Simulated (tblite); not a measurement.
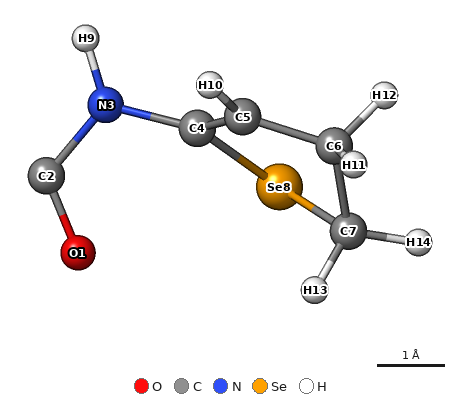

C5H6NOSe (multiplicity 2), before the relaxation. Style: ball-and-stick. Shown at a tilt.

These are results of GFN2-xTB geometry optimisation, gas phase in tblite, not measurements.

```xyz
14

O     2.2676    1.8730    0.6633
C     2.9704    0.8887    0.3609
N     2.2923   -0.2713   -0.1357
C     0.8607   -0.1902   -0.2786
C    -0.0572   -0.9477    0.3061
C    -1.4293   -0.6523   -0.0196
C    -1.6968    0.8296   -0.1771
Se   -0.1218    1.0988   -1.3474
H     2.7899   -1.1462   -0.4115
H     0.2473   -1.7658    0.9951
H    -2.0775   -0.9606    0.8570
H    -1.8499   -1.2027   -0.8838
H    -1.5693    1.4067    0.7569
H    -2.6271    1.0395   -0.7078
```

What does the optimiser find from here?

The energy falls by 1.317 eV in 100 geometry steps. Se8 moves most after the best rigid fit: 1.57 Å. Largest moves by element: Se 1.57 Å, H 1.02 Å, O 0.78 Å, C 0.38 Å, N 0.19 Å. Among the contacts that change: O1–Se8 3.217 → 2.580 Å, C2–Se8 3.539 → 3.018 Å, C6–Se8 2.557 → 2.860 Å, C2–N3 1.432 → 1.328 Å. Bond angles that change, for instance: C6–C7–Se8 93.1° → 107.9°, O1–C2–N3 117.2° → 127.6°, C5–C4–Se8 105.8° → 115.7°. Among other motions, torsion angles change about N3–C4 by about 60°.

The structure at the end:

```xyz
14

O     2.6388    2.0098   -0.0127
C     2.9850    0.8602   -0.0203
N     2.2118   -0.2181    0.0258
C     0.8166   -0.0817    0.0478
C    -0.0689   -1.0751    0.0538
C    -1.5151   -0.6894    0.1705
C    -1.6648    0.7763   -0.2266
Se    0.0829    1.6811    0.1004
H     2.6054   -1.1484    0.0173
H     0.2074   -2.1176    0.0383
H    -1.8404   -0.8417    1.2055
H    -2.1397   -1.3220   -0.4644
H    -2.4432    1.2877    0.3350
H    -1.8764    0.8786   -1.2925
```

After the run, drawn alike:

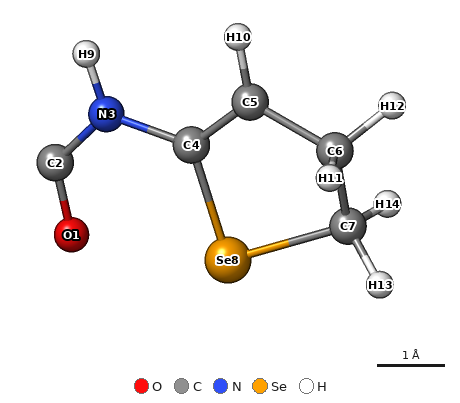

The GFN2-xTB geometry optimisation behind this (14 atoms in its input) took 0.63 s on one thread of Arm Neoverse V2, with a peak memory of 0.18 GiB. The host was shared, so the time is rough.
